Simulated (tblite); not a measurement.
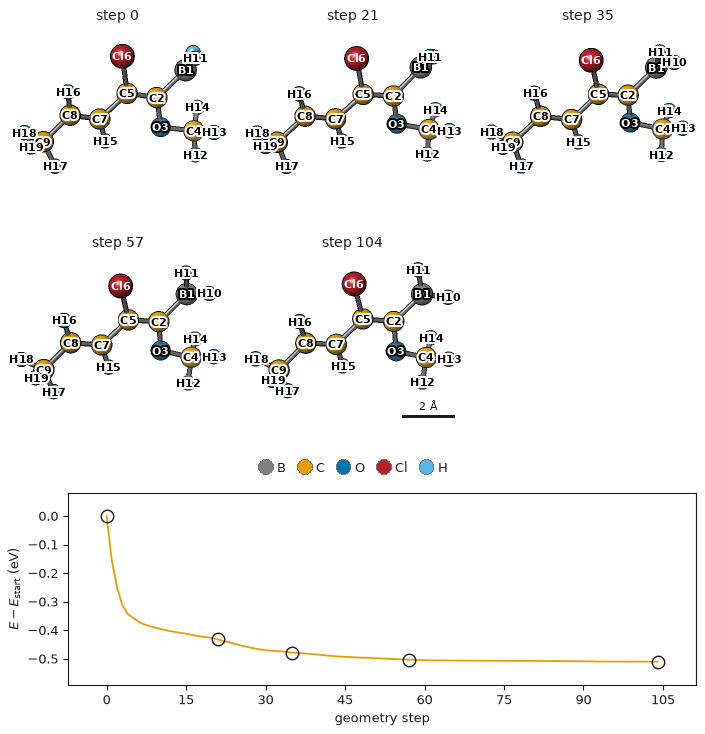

Frames of a relaxation of C6H10BClO, marked on the history of the run. Style: ball-and-stick. Shown at a tilt.

These are results of tblite 0.8.0, GFN2-xTB geometry optimisation, gas phase, not measurements. 

Question: Describe the path.

Answer: The largest move after the best rigid fit is that of H10, 1.11 Å. By element the largest moves are H 1.11 Å, O 0.15 Å, C 0.15 Å, Cl 0.13 Å, B 0.13 Å. Among the contacts that change: C5–Cl6 1.767 → 1.720 Å, C9–H18 1.126 → 1.090 Å, B1–H10 1.203 → 1.168 Å, C4–H12 1.124 → 1.090 Å. Bond angles that change, for instance: C9–C8–H16 124.7° → 115.9°, O3–C4–H14 105.1° → 111.7°, O3–C4–H12 111.3° → 105.4°. Groups turn about B1–C2 by about 60°. After 104 geometry steps the energy has fallen by 0.510 eV. Cost: 1.5 s on 1 thread of Arm Neoverse N1 (shared host). From step 0 to 21: H10 moves most (0.26 Å), energy −0.432 eV. From step 21 to 35: H10 moves most (0.33 Å), energy −0.046 eV. From step 35 to 57: H atoms move most (0.30 Å), energy −0.025 eV. From step 57 to 104: H10 moves most (0.30 Å), energy −0.007 eV.

```
step  E − E(0), eV
   0        0.0000
   1       -0.1568
   2       -0.2526
   3       -0.3128
   4       -0.3434
   5       -0.3564
   6       -0.3693
   7       -0.3791
   8       -0.3848
   9       -0.3902
  10       -0.3946
  15       -0.4124
  20       -0.4278
  25       -0.4514
  30       -0.4699
  35       -0.4783
  40       -0.4856
  45       -0.4931
  50       -0.4974
  55       -0.5016
  59       -0.5042
  64       -0.5058
  69       -0.5065
  74       -0.5070
  79       -0.5075
  84       -0.5079
  89       -0.5088
  94       -0.5097
  99       -0.5099
 104       -0.5101
```
